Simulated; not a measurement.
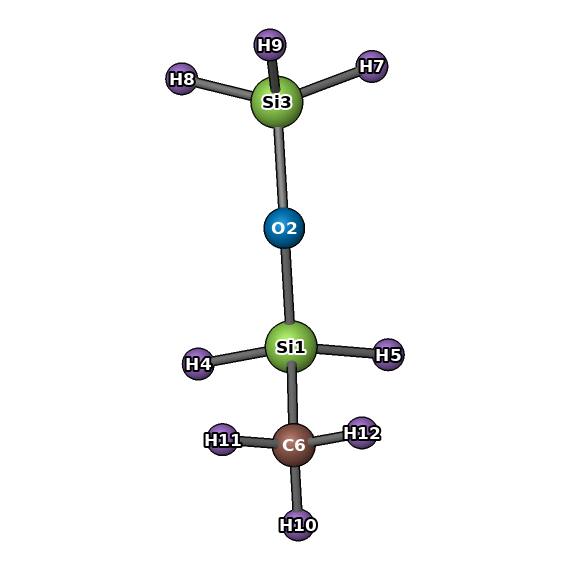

The questions are on Mulliken charges. The geometry was computed by an optimisation with PBE0-D4/def2-TZVP. Level of theory: RKS PBE0-D4/def2-TZVP.

Give the Mulliken charges atom by atom.

```json
{"atom": "Si1", "value (e)": "0.37"}
{"atom": "O2", "value (e)": "−0.37"}
{"atom": "Si3", "value (e)": "0.28"}
{"atom": "H4", "value (e)": "−0.05"}
{"atom": "H5", "value (e)": "−0.05"}
{"atom": "C6", "value (e)": "−0.49"}
{"atom": "H7", "value (e)": "−0.04"}
{"atom": "H8", "value (e)": "−0.04"}
{"atom": "H9", "value (e)": "−0.03"}
{"atom": "H10", "value (e)": "0.14"}
{"atom": "H11", "value (e)": "0.14"}
{"atom": "H12", "value (e)": "0.14"}
```

Mulliken values depend strongly on the basis set and can even reverse the polarity of a bond.

The PBE0-D4/def2-TZVP relaxation behind this (12 atoms in its input) took 42 s of wall time on 8 threads of Arm Neoverse V1. The host was shared with other jobs. The program was a development build.
